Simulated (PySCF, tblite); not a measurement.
**C3H7GaO: geometry, infrared bands, NMR shifts and spin-spin couplings**

Wanted: the infrared bands, NMR shifts and spin-spin couplings of C3H7GaO (`C=[CH][GaH][O]C`), by calculation.

The runs use tblite 0.8.0 and PySCF 2.14.0, with density-fitted response routines of our own; the level of theory stands in each step. All values are computed, except where a source is named. Atoms are numbered from 0 throughout.

**1. Starting geometry**

12 atoms, charge 0, multiplicity 1; geometry from: force field or distance geometry start.

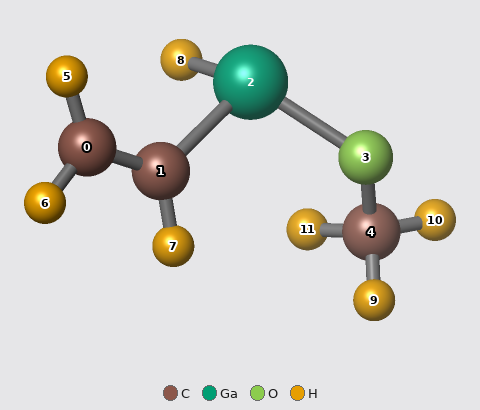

The starting geometry (carbon brown, gallium teal, oxygen green, hydrogen amber), atoms numbered.

**2. Relaxing the molecule with GFN2-xTB**

The job: settings as JSON, then the geometry in Å.

```
{"job": {"kind": "relax", "xc": "GFN2-xTB", "basis": "xTB"}, "charge": 0, "multiplicity": 1}
C      2.623800     0.129100    -0.037300
C      1.281100     0.180200    -0.017500
Ga     0.022000    -1.327400     0.482600
O     -1.462400    -0.295700     1.255300
C     -2.281300     0.384400     0.368500
H      3.188400    -0.749400     0.205400
H      3.175000     1.024700    -0.322900
H      0.848800     1.147500    -0.277900
H      0.102600    -2.092900    -0.981800
H     -2.238800     1.473300     0.475600
H     -3.311300     0.011800     0.547000
H     -1.946700     0.113700    -0.664200
```

Run with:

```
OMP_NUM_THREADS=1 python probes_run.py task.json out
```

One launch serves the whole session: the jobs run in the order shown.

The log of the run:

```text
step      E/eV     max force
  0    -412.62862    1.772
  1    -412.75384    1.393
  2    -412.88371    1.062
  3    -413.00807    1.189
  4    -413.08789    1.122
  5    -413.16048    0.825
  6    -413.21796    1.062
  7    -413.27807    0.693
  8    -413.31766    0.587
  9    -413.35094    0.559
 10    -413.38702    0.625
 11    -413.41740    0.545
 12    -413.44043    0.321
 13    -413.45463    0.270
 14    -413.46632    0.359
 15    -413.48181    0.418
 16    -413.50018    0.413
 17    -413.52139    0.397
 18    -413.54611    0.631
 19    -413.57969    0.846
 20    -413.62343    0.917
 21    -413.66924    0.647
 22    -413.70891    0.515
 23    -413.73955    0.538
 24    -413.75834    0.735
 25    -413.79814    0.545
 26    -413.84813    0.573
 27    -413.88603    0.488
 28    -413.89695    0.353
 29    -413.91073    0.356
 30    -413.93248    0.321
 31    -413.94621    0.393
 32    -413.95785    0.298
 33    -413.96495    0.233
 34    -413.97004    0.285
 35    -413.97607    0.270
 36    -413.98321    0.255
 37    -413.98770    0.209
 38    -413.98990    0.118
 39    -413.99099    0.088
 40    -413.99176    0.087
 41    -413.99281    0.094
 42    -413.99415    0.087
 43    -413.99528    0.077
 44    -413.99603    0.074
 45    -413.99671    0.078
 46    -413.99760    0.081
 47    -413.99871    0.094
 48    -413.99981    0.093
 49    -414.00077    0.076
 50    -414.00182    0.076
 51    -414.00315    0.083
 52    -414.00452    0.086
 53    -414.00550    0.071
 54    -414.00622    0.077
 55    -414.00703    0.082
 56    -414.00829    0.143
 57    -414.01019    0.187
 58    -414.01261    0.186
 59    -414.01525    0.151
 60    -414.01839    0.169
 61    -414.02243    0.164
 62    -414.02692    0.197
 63    -414.03015    0.140
 64    -414.03125    0.183
 65    -414.03317    0.095
 66    -414.03397    0.073
 67    -414.03510    0.082
 68    -414.03586    0.069
 69    -414.03665    0.074
 70    -414.03747    0.077
 71    -414.03865    0.088
 72    -414.04064    0.105
 73    -414.04231    0.150
 74    -414.04359    0.149
 75    -414.04463    0.072
 76    -414.04530    0.049
 77    -414.04587    0.045
 78    -414.04622    0.037
 79    -414.04640    0.037
 80    -414.04648    0.031
 81    -414.04652    0.023
 82    -414.04656    0.015
 83    -414.04659    0.013
 84    -414.04662    0.011
 85    -414.04663    0.009
```

Along the way: (not every step is listed)

```
step  energy from step 0 (eV)  largest force (eV/Å)
   0                   0.0000                1.7720
   1                  -0.1252                1.3932
   2                  -0.2551                1.0617
   3                  -0.3794                1.1894
   4                  -0.4593                1.1216
   5                  -0.5319                0.8247
   6                  -0.5893                1.0617
   7                  -0.6495                0.6931
   8                  -0.6890                0.5874
  15                  -0.8532                0.4177
  22                  -1.0803                0.5148
  29                  -1.2821                0.3561
  36                  -1.3546                0.2546
  43                  -1.3667                0.0765
  50                  -1.3732                0.0758
  57                  -1.3816                0.1875
  64                  -1.4026                0.1830
  71                  -1.4100                0.0881
  78                  -1.4176                0.0372
  80                  -1.4179                0.0306
  81                  -1.4179                0.0233
  82                  -1.4179                0.0153
  83                  -1.4180                0.0135
  84                  -1.4180                0.0110
  85                  -1.4180                0.0093
```

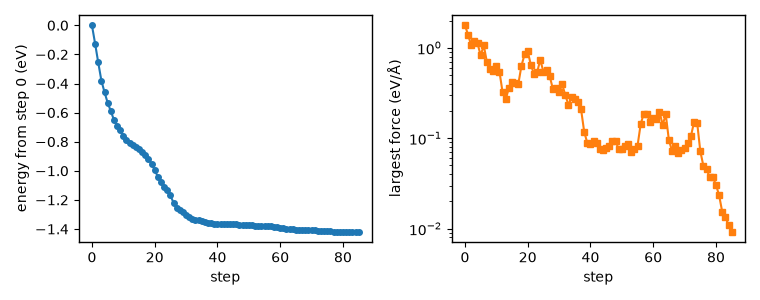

Energy and force, step by step.

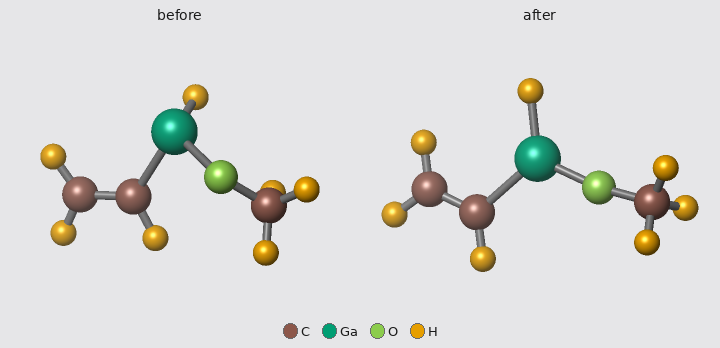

The geometry before (left) and after (right).

Close pairs (by a distance rule), those that changed most:

```
  bond  before (Å)  after (Å)  change (Å)
Ga2–O3       1.966      1.706      -0.260
Ga2–H8       1.654      1.570      -0.085
C4–H11       1.119      1.093      -0.026
 O3–C4       1.385      1.411      +0.026
 C0–C1       1.344      1.325      -0.019
C4–H10       1.110      1.092      -0.018
C1–Ga2       2.027      2.011      -0.016
 C0–H5       1.072      1.084      +0.012
```

The final coordinates are the input of the step that follows.

**3. Harmonic vibrations with GFN2-xTB**

The job: settings as JSON, then the geometry in Å.

```
{"job": {"kind": "ir", "xc": "GFN2-xTB", "basis": "xTB"}, "charge": 0, "multiplicity": 1}
C      2.939947    -0.010534    -0.084831
C      1.729368     0.523735    -0.024117
Ga     0.149812    -0.716851     0.076193
O     -1.417054    -0.047025     0.157076
C     -2.784788     0.288697     0.248869
H      3.073639    -1.086693    -0.082910
H      3.846878     0.577512    -0.138205
H      1.594199     1.602914    -0.025796
H      0.306061    -2.278517     0.090463
H     -2.895791     1.209146     0.827489
H     -3.345431    -0.509513     0.740115
H     -3.195643     0.446443    -0.751495
```

The log of the run:

```text
mode    cm-1     km/mol
  1      -9.9      0.45
  2      61.5      0.36
  3      74.1      0.84
  4      78.0     15.58
  5     160.4     11.79
  6     206.8      5.70
  7     342.6     45.44
  8     424.0     55.46
  9     438.2     20.68
 10     487.3    118.84
 11     561.4     68.13
 12     908.9     14.84
 13     949.4     15.07
 14    1018.1     21.04
 15    1109.8    251.25
 16    1131.7      5.83
 17    1133.1      2.03
 18    1184.3     67.75
 19    1384.9     10.50
 20    1411.2      0.95
 21    1479.2      0.91
 22    1480.9      2.51
 23    1569.8    432.03
 24    1639.8     55.46
 25    2946.0     40.44
 26    2948.9     38.86
 27    2959.5     48.42
 28    2964.2     33.54
 29    3010.5     15.37
 30    3046.3     45.22
```

The strongest bands and the atoms that carry them (share of the mass-weighted mode):

```
cm⁻¹  km/mol                               atoms
 424    55.5  H6 29 %, C1 26 %, H5 22 %, H7 15 %
 487   118.8          Ga2 31 %, C1 23 %, H8 20 %
 561    68.1                    H8 62 %, C1 26 %
1110   251.2                    O3 56 %, C4 41 %
1184    67.8           H7 51 %, C1 15 %, C0 13 %
1570   432.0                             H8 80 %
1640    55.5           C0 40 %, C1 37 %, H8 16 %
2960    48.4         H10 54 %, H9 24 %, H11 19 %
```

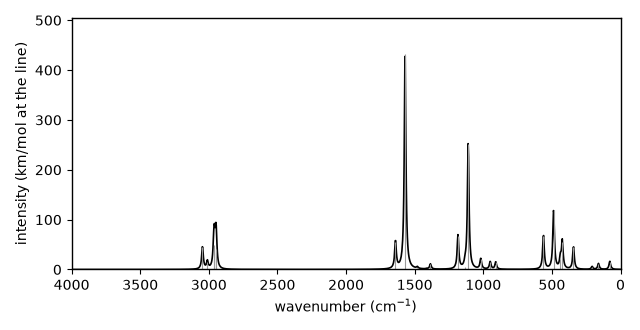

The infrared spectrum from these modes, unscaled. Lines are broadened to a width of 14 cm⁻¹ (Lorentzian).

**4. NMR shieldings: PBE0/pcSseg-1**

Settings changed since step 3:

```diff
@@ -1,2 +1,2 @@
-{"job": {"kind": "ir", "xc": "GFN2-xTB", "basis": "xTB"}, "charge": 0, "multiplicity": 1}
+{"job": {"kind": "nmr", "xc": "PBE0", "basis": "pcSseg-1"}, "charge": 0, "multiplicity": 1}
 C      2.939947    -0.010534    -0.084831
```

Level: GIAO PBE0/pcSseg-1 NMR shielding, non-relativistic, gas phase.

The log of the run:

```text
coarse grid: 45440 points
cycle   1  E = -2117.6914615982  dE = -1.458e-01  |g| = 1.217e+00  |ddm| = 3.169e+00
cycle   2  E = -2117.2055229817  dE =  4.859e-01  |g| = 1.996e+00  |ddm| = 1.911e+00
cycle   3  E = -2117.8417361707  dE = -6.362e-01  |g| = 3.768e-01  |ddm| = 1.536e+00
cycle   4  E = -2117.8670518390  dE = -2.532e-02  |g| = 9.189e-02  |ddm| = 2.823e-01
cycle   5  E = -2117.8680998122  dE = -1.048e-03  |g| = 1.746e-02  |ddm| = 7.173e-02
cycle   6  E = -2117.8681528976  dE = -5.309e-05  |g| = 5.672e-03  |ddm| = 1.677e-02
cycle   7  E = -2117.8681597102  dE = -6.813e-06  |g| = 1.533e-03  |ddm| = 4.446e-03
final grid: 95728 points
cycle   8  E = -2117.8681666148  dE =  9.041e-07  |g| = 2.484e-03  |ddm| = 3.149e-03
cycle   9  E = -2117.8681636284  dE =  2.986e-06  |g| = 4.256e-03  |ddm| = 4.979e-03
cycle  10  E = -2117.8681681715  dE = -4.543e-06  |g| = 2.685e-04  |ddm| = 3.146e-03
cycle  11  E = -2117.8681681887  dE = -1.721e-08  |g| = 3.001e-05  |ddm| = 2.138e-04
cycle  12  E = -2117.8681681889  dE = -1.210e-10  |g| = 6.843e-06  |ddm| = 2.204e-05
converged SCF energy = -2117.8681681889

GIAO shielding tensors (ppm)
atom      isotropic    diamagn.    paramagn.     s11        s22        s33       span
  0 C       40.099     253.903    -213.804    -90.681     46.121    164.857    255.538
  1 C       32.675     260.224    -227.549    -78.652      9.632    167.045    245.697
  2 Ga    1431.705    2641.882   -1210.177   1259.456   1405.736   1629.922    370.466
  3 O      262.070     404.988    -142.918    138.264    235.742    412.203    273.939
  4 C      125.504     239.092    -113.588     93.919     99.706    182.887     88.967
  5 H       25.303      31.090      -5.787     21.351     24.289     30.269      8.918
  6 H       24.809      28.302      -3.493     21.742     24.366     28.320      6.578
  7 H       24.825      32.707      -7.882     21.700     24.548     28.228      6.528
  8 H       26.032      29.003      -2.971     20.195     20.626     37.274     17.079
  9 H       27.106      28.107      -1.001     22.759     24.924     33.635     10.876
 10 H       27.100      27.301      -0.201     22.926     24.919     33.455     10.529
 11 H       27.222      27.785      -0.562     22.971     24.886     33.810     10.838
```

Run time: 12 s. Hardware: 1 thread of Arm Neoverse V2, shared host; peak memory 0.72 GiB.

Shifts follow as δ = σ(reference) − σ, with reference shieldings (ppm) from runs at the same level and on the same kind of geometry: 1H TMS 31.72, 13C TMS 186.9, 17O H2O 336.1. The references are single molecules in the gas phase, so shifts against H2O, NH3, PH3, H3PO4 or CFCl3 are not on the usual liquid scales and can be off by tens of ppm. Atoms listed in one row are averaged.

```
       atoms                              environment  σ (ppm)  δ (ppm)
          C1                                alkene CH     32.7    154.2
          C0                     terminal =CH2 carbon     40.1    146.8
          C4                methyl carbon bonded to O    125.5     61.4
          H6       hydrogen on a terminal =CH2 carbon    24.81     6.91
          H7                 hydrogen on an alkene CH    24.83     6.89
          H5       hydrogen on a terminal =CH2 carbon    25.30     6.41
          H8          hydrogen on a Ga bonded to C, O    26.03     5.69
H9, H10, H11  hydrogen on a methyl carbon bonded to O    27.14     4.57
         Ga2                     Ga bonded to C, O, H     1432        –
          O3                   oxygen bonded to C, Ga    262.1     74.0
```

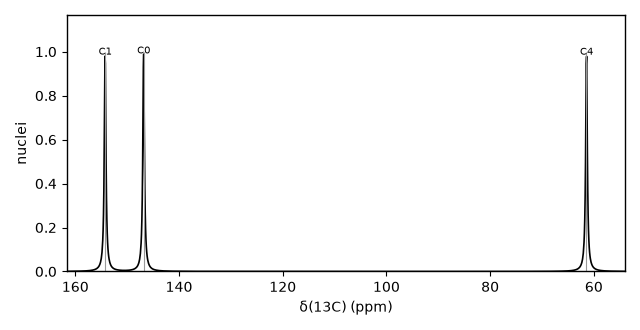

13C lines at the computed shifts, without couplings. Lines are broadened to a width of 0.37 ppm (Lorentzian).

Charges from the same density, by scheme (e):

```
atoms  Mulliken    IAO  Hirshfeld  ESP fit
   C0     -0.14  -0.27      -0.09    -0.25
   C1     -0.55  -0.42      -0.17    -0.47
  Ga2      0.92   0.79       0.49     0.82
   O3     -0.79  -0.61      -0.30    -0.45
   C4      0.05  -0.18      -0.04    -0.20
```

Hirshfeld charges:

```
atom  value (e)
  C0      -0.09
  C1      -0.17
 Ga2       0.49
  O3      -0.30
  C4      -0.04
  H5       0.04
  H6       0.05
  H7       0.04
  H8      -0.13
  H9       0.04
 H10       0.04
 H11       0.04
```

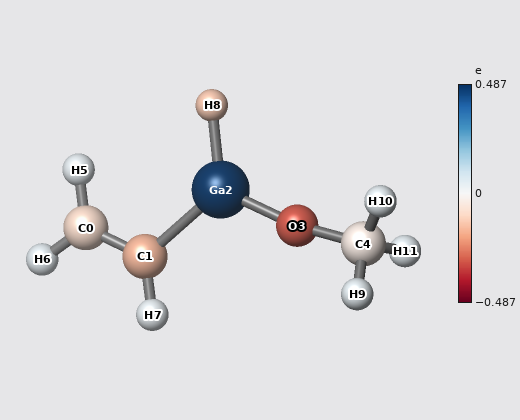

Hirshfeld charges, as colours on the atoms.

Mayer bond orders: C0–C1 1.93, C1–Ga2 0.80, Ga2–O3 0.85, O3–C4 0.89.

**5. J couplings: B3LYP/pcSseg-1+pcJ-1**

Settings changed since step 4:

```diff
@@ -1,2 +1,2 @@
-{"job": {"kind": "nmr", "xc": "PBE0", "basis": "pcSseg-1"}, "charge": 0, "multiplicity": 1}
+{"job": {"kind": "j", "xc": "B3LYP", "basis": "pcJ-1"}, "charge": 0, "multiplicity": 1}
 C      2.939947    -0.010534    -0.084831
```

Method: B3LYP/pcJ-1 Ga:pcSseg-1 indirect spin-spin coupling, non-relativistic, gas phase.

The log of the run:

```text
coarse grid: 45440 points
cycle   1  E = -2118.2356531434  dE = -1.510e-01  |g| = 1.333e+00  |ddm| = 2.967e+00
cycle   2  E = -2117.4209822148  dE =  8.147e-01  |g| = 2.424e+00  |ddm| = 2.332e+00
cycle   3  E = -2118.3994462291  dE = -9.785e-01  |g| = 5.151e-01  |ddm| = 1.973e+00
cycle   4  E = -2118.4461453534  dE = -4.670e-02  |g| = 1.174e-01  |ddm| = 3.774e-01
cycle   5  E = -2118.4479068481  dE = -1.761e-03  |g| = 2.628e-02  |ddm| = 1.012e-01
cycle   6  E = -2118.4480469635  dE = -1.401e-04  |g| = 9.019e-03  |ddm| = 2.739e-02
cycle   7  E = -2118.4480624061  dE = -1.544e-05  |g| = 2.738e-03  |ddm| = 6.160e-03
cycle   8  E = -2118.4480639996  dE = -1.594e-06  |g| = 1.244e-03  |ddm| = 2.716e-03
final grid: 95728 points
cycle   9  E = -2118.4480417867  dE =  9.923e-07  |g| = 2.337e-03  |ddm| = 2.589e-03
cycle  10  E = -2118.4480379254  dE =  3.861e-06  |g| = 4.525e-03  |ddm| = 4.765e-03
cycle  11  E = -2118.4480431839  dE = -5.258e-06  |g| = 1.608e-04  |ddm| = 3.162e-03
cycle  12  E = -2118.4480431893  dE = -5.379e-09  |g| = 7.877e-06  |ddm| = 9.009e-05
cycle  13  E = -2118.4480431893  dE =  5.002e-12  |g| = 5.674e-06  |ddm| = 8.329e-06
converged SCF energy = -2118.4480431893

Indirect spin-spin couplings (Hz)
  i      j    bonds     total        FC       PSO       DSO        SD
  0 C    1 C    1     67.672    77.669   -10.180     0.183         -
  0 C    3 O    3     -3.224    -3.165    -0.140     0.080         -
  0 C    4 C    4      0.245     0.265     0.063    -0.083         -
  0 C    5 H    1    163.756   162.811     0.261     0.684         -
  0 C    6 H    1    162.223   161.426     0.202     0.594         -
  0 C    7 H    2     -2.922    -1.072    -1.391    -0.459         -
  0 C    8 H    3     -2.884    -2.688    -0.042    -0.154         -
  1 C    3 O    2    -10.618   -10.896     0.213     0.065         -
  1 C    4 C    3      1.267     1.320     0.030    -0.083         -
  1 C    5 H    2      0.434     2.117    -1.347    -0.336         -
  1 C    6 H    2     -3.109    -1.401    -1.246    -0.462         -
  1 C    7 H    1    163.145   162.281    -0.120     0.984         -
  1 C    8 H    2     51.532    52.379    -0.044    -0.803         -
  1 C    9 H    4     -0.498    -0.394     0.031    -0.135         -
  1 C   10 H    4      0.409     0.608     0.166    -0.365         -
  1 C   11 H    4     -0.472    -0.329     0.095    -0.237         -
  3 O    4 C    1     12.872    13.765    -0.735    -0.158         -
  3 O    5 H    4     -1.474    -1.713    -0.092     0.330         -
  3 O    6 H    4     -4.227    -4.360    -0.090     0.223         -
  3 O    7 H    3      1.307     1.195     0.072     0.040         -
  3 O    8 H    2    -19.402   -20.279     0.334     0.543         -
  3 O    9 H    2     -5.989    -5.217    -0.754    -0.017         -
  3 O   10 H    2     -3.773    -3.031    -0.738    -0.004         -
  3 O   11 H    2     -4.093    -3.246    -0.833    -0.014         -
  4 C    5 H    5      0.153     0.308     0.163    -0.319         -
  4 C    6 H    5      0.579     0.657     0.175    -0.253         -
  4 C    8 H    3      0.376     0.644     0.204    -0.471         -
  4 C    9 H    1    149.667   148.728     0.199     0.741         -
  4 C   10 H    1    146.372   145.406     0.219     0.747         -
  4 C   11 H    1    148.208   147.250     0.216     0.743         -
  5 H    6 H    2      3.138     2.631     3.742    -3.235         -
  5 H    7 H    3     22.385    22.662     2.761    -3.037         -
  5 H    8 H    4      1.927     1.438    -0.795     1.284         -
  5 H    9 H    6     -0.505    -0.070     0.558    -0.993         -
  5 H   10 H    6     -0.511    -0.018     0.471    -0.964         -
  5 H   11 H    6     -0.593    -0.133     0.518    -0.977         -
  6 H    7 H    3     14.454    14.657     0.388    -0.591         -
  6 H    8 H    4      2.478     2.893     0.990    -1.405         -
  6 H    9 H    6     -0.334    -0.131     0.481    -0.684         -
  6 H   10 H    6     -0.304    -0.009     0.653    -0.948         -
  6 H   11 H    6     -0.427    -0.184     0.559    -0.803         -
  7 H    8 H    3      4.717     6.866     1.455    -3.604         -
  7 H   10 H    5     -0.330    -0.017     0.738    -1.051         -
  8 H    9 H    4      0.228     1.219     1.095    -2.085         -
  8 H   10 H    4     -0.568    -0.209     0.225    -0.584         -
  8 H   11 H    4     -1.133    -0.396     0.747    -1.484         -
  9 H   10 H    2     -9.336    -9.554     2.752    -2.533         -
  9 H   11 H    2    -11.127   -11.341     2.751    -2.536         -
 10 H   11 H    2    -10.778   -11.006     2.751    -2.523         -
```

It took 30 s on 1 thread of Arm Neoverse V2, shared host; peak memory 0.96 GiB.

A choice of the couplings up to four bonds, sorted by the number of bonds, with means over like pairs; isotopes 13C, 1H, 17O:

```
  pair  bonds  J (Hz)  Fermi contact (Hz)  dihedral (°)
 C0–H5      1   163.8               162.8             –
 C1–H7      1   163.1               162.3             –
 C0–H6      1   162.2               161.4             –
 C4–H9      1   148.1               147.1             –
 C0–C1      1    67.7                77.7             –
 O3–C4      1    12.9                13.8             –
 C1–H8      2    51.5                52.4             –
 O3–H8      2   -19.4               -20.3             –
 C1–O3      2   -10.6               -10.9             –
H9–H10      2   -10.4               -10.6             –
 O3–H9      2    -4.6                -3.8             –
 H5–H6      2     3.1                 2.6             –
 C1–H6      2    -3.1                -1.4             –
 C0–H7      2    -2.9                -1.1             –
 H5–H7      3    22.4                22.7           180
 H6–H7      3    14.5                14.7             0
 H7–H8      3     4.7                 6.9          -180
 C0–O3      3    -3.2                -3.2           180
 C0–H8      3    -2.9                -2.7             0
 O3–H7      3     1.3                 1.2             0
 C1–C4      3     1.3                 1.3             –
 O3–H6      4    -4.2                -4.4             –
 H6–H8      4     2.5                 2.9             –
 H5–H8      4     1.9                 1.4             –
 O3–H5      4    -1.5                -1.7             –
```

The spin-dipole term was not solved, so all couplings lack that part.

The response was solved for the nuclei of C, H alone, so couplings that need other nuclei can be missing.

Quadrupole couplings from the field gradients of the same density:

```
atom  isotope  eQq/h (MHz)     η
 Ga2     69Ga        119.3  0.35
  O3      17O        -11.8  0.35
```

Shifts (PBE0/pcSseg-1, unscaled) and these couplings together give the proton spectrum at 400 MHz below. Couplings to quadrupolar nuclei are left out.

1H NMR δ 6.91 (m, 1H), 6.89 (m, 1H), 6.41 (m, 1H), 5.69 (br, 1H), 4.57 (s, 3H).

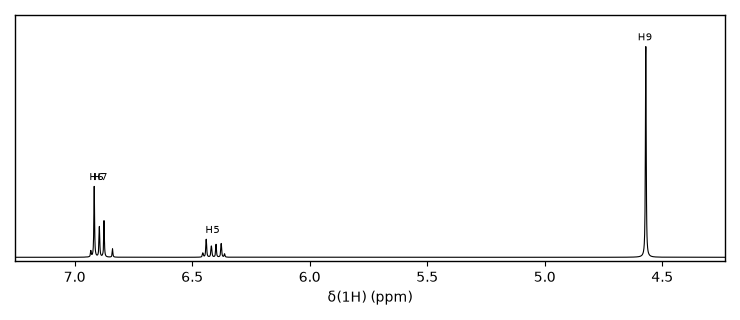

Simulated proton spectrum at 400 MHz, by exact diagonalisation of each spin system; lines 1.2 Hz wide, exchangeable protons uncoupled, protons on B, Al or Ga left out.

**6. Outcome**

| quantity | value |
| --- | --- |
| strongest single infrared mode (GFN2-xTB) | 1570 cm⁻¹, 432 km/mol |
| zero-point energy (GFN2-xTB) | 53.1 kcal/mol |
| 13C shifts against TMS (PBE0/pcSseg-1) | 154.2, 146.8, 61.4 ppm |
| 1H shifts against TMS (PBE0/pcSseg-1, means over atoms taken as alike) | 6.91, 6.89, 6.41, 5.69, 4.57 ppm |
| 17O shifts against H2O (PBE0/pcSseg-1) | 74.0 ppm |
| shieldings of Ga (PBE0/pcSseg-1) | Ga2 1431.7 ppm |
| largest coupling of the table (B3LYP/pcSseg-1+pcJ-1) | 1J(C,H) C0–H5, 163.8 Hz |

In words: Relaxing lowered the energy by 1.418 eV in 85 steps; the close pair that moved most is Ga2–O3, from 1.966 to 1.706 Å. The lowest mode is slightly imaginary (10i cm⁻¹), a soft motion within the noise of the Hessian, so the minimum is not strictly shown. The strongest single mode, at 1570 cm⁻¹, moves mainly H8. GFN2-xTB is a fitted tight-binding method: band positions and strengths are rough. Its intensities can rank the bands wrongly. The most deshielded carbon is C1 (alkene CH), at 154.2 ppm: the olefinic region. At PBE0/pcSseg-1: The largest span, 370 ppm, is at Ga2, where the paramagnetic term is -1210 ppm. In the run at B3LYP/pcSseg-1+pcJ-1, the largest coupling of the table is C0–H5, 163.8 Hz, of which the Fermi-contact term gives 162.8 Hz. Couplings across rotatable bonds belong to this one conformer; where others are populated, the observed values are averages. Spin-orbit coupling is left out, which matters for shieldings and couplings at and beside the heavy atoms.
